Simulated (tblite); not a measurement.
## Run report: C₃H₁₀GaO₄ (charge −1), frequency calculation

The run: frequency calculation of C₃H₁₀GaO₄, charge −1, SMILES C[O][Ga-]([OH])([O]C)[O]C. Method and program: GFN2-xTB harmonic vibrations, gas phase (tblite 0.8.0).

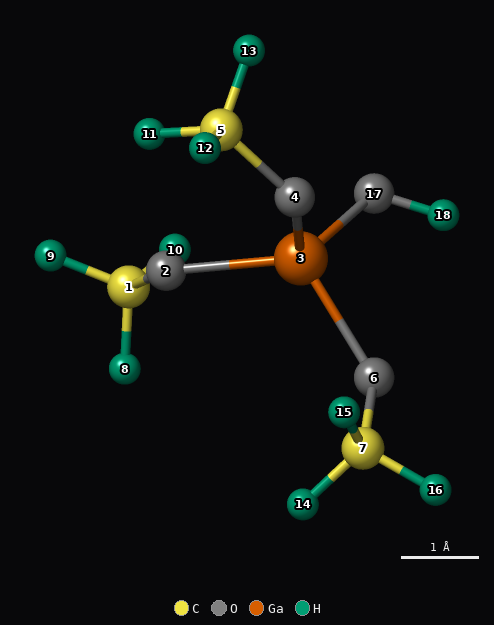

The structure (ball-and-stick view, seen at a tilt; atoms are numbered from 1 in the order of the input). Sticks mark near contacts. Bond lengths as drawn: C–H 1.09 to 1.10 Å, C–O 1.39 Å, Ga–O 1.81 to 1.85 Å and H–O 0.95 Å.

## The input
```
{"job": {"kind": "ir", "xc": "GFN2-xTB", "basis": "xTB"}, "charge": -1, "multiplicity": 1}
C     -0.633684     2.638956     0.165713
O     -0.065920     1.381569     0.339624
Ga     0.123653     0.041602    -0.916776
O      1.405638    -1.072615    -0.213667
C      2.461559    -0.740798     0.630183
O     -1.342013    -1.036481    -1.240496
C     -1.885533    -2.001259    -0.398755
H     -1.721037     2.618788     0.331940
H     -0.189991     3.328382     0.902754
H     -0.456815     3.048742    -0.835233
H      2.303019     0.207061     1.154164
H      2.581181    -1.534974     1.385263
H      3.404580    -0.664400     0.066977
H     -2.596044    -1.561676     0.316410
H     -1.121976    -2.538417     0.173926
H     -2.432924    -2.734151    -1.013999
O      0.459348     0.753338    -2.545335
H      0.152433     0.128881    -3.199206
```

The first line tells a small driver script what to run in tblite; the rest is the geometry in Å.

Run as:
```bash
OMP_NUM_THREADS=1 python <driver script> task.json out
```

## Log
```
mode    cm-1     km/mol
  1      30.4      8.51
  2      45.2      4.20
  3      58.1      0.93
  4      60.9      2.44
  5      66.7      2.07
  6      78.6      2.72
  7      80.8      2.42
  8      86.6      1.36
  9     117.9      4.45
 10     131.9     10.50
 11     165.4      1.29
 12     206.4     13.96
 13     219.5    113.38
 14     250.7     15.14
 15     265.5     60.14
 16     349.1     12.65
 17     381.9    141.80
 18     383.5    121.59
 19     470.5    115.45
 20     643.0    177.92
 21    1063.8    221.22
 22    1065.5    257.59
 23    1086.7     55.84
 24    1144.2      2.17
 25    1145.3      2.86
 26    1146.1      5.17
 27    1157.0      8.00
 28    1159.2     14.46
 29    1161.1      8.28
 30    1416.7     14.22
 31    1417.8     22.29
 32    1420.1     15.40
 33    1497.2      1.44
 34    1498.2      2.46
 35    1499.4      4.82
 36    1504.0      1.74
 37    1507.2      0.95
 38    1507.5      1.00
 39    2810.1    132.28
 40    2814.3    226.27
 41    2816.0     60.92
 42    2836.9    179.94
 43    2840.1     58.99
 44    2844.5    140.51
 45    2891.6     70.42
 46    2898.5     74.31
 47    2904.9     58.48
 48    3662.3      2.75
ZPE 339.793  H(298)-E 381.587  G(298)-E 232.222 kJ/mol  S 500.97 J/(mol K)
```

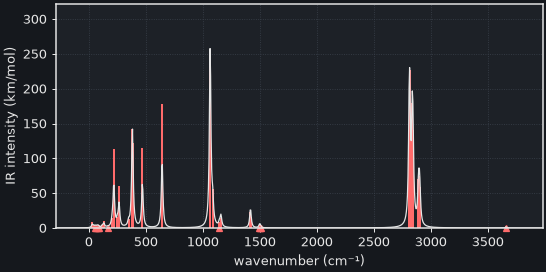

Harmonic infrared spectrum, unscaled: sticks (degenerate modes added up, dark ones marked on the axis) with a Lorentzian envelope of 16 cm⁻¹ full width, scaled to the tallest stick. 48 modes from 30 to 3662 cm⁻¹, none imaginary. The strongest line is at 1066 cm⁻¹ (258 km/mol).

## Results in brief

| quantity | value |
| --- | --- |
| outcome | converged |
| total energy | −797.6587 eV |
| zero-point energy | 81.2120 kcal/mol |
| hardware | 1 CPU thread, shared host |
| peak memory | 0.65 GiB |

Run time: the GFN2-xTB harmonic vibrations run behind this (18 atoms in its input) took 0.46 s (wall time) on one thread of AMD EPYC 9R45. The machine was shared with other jobs.
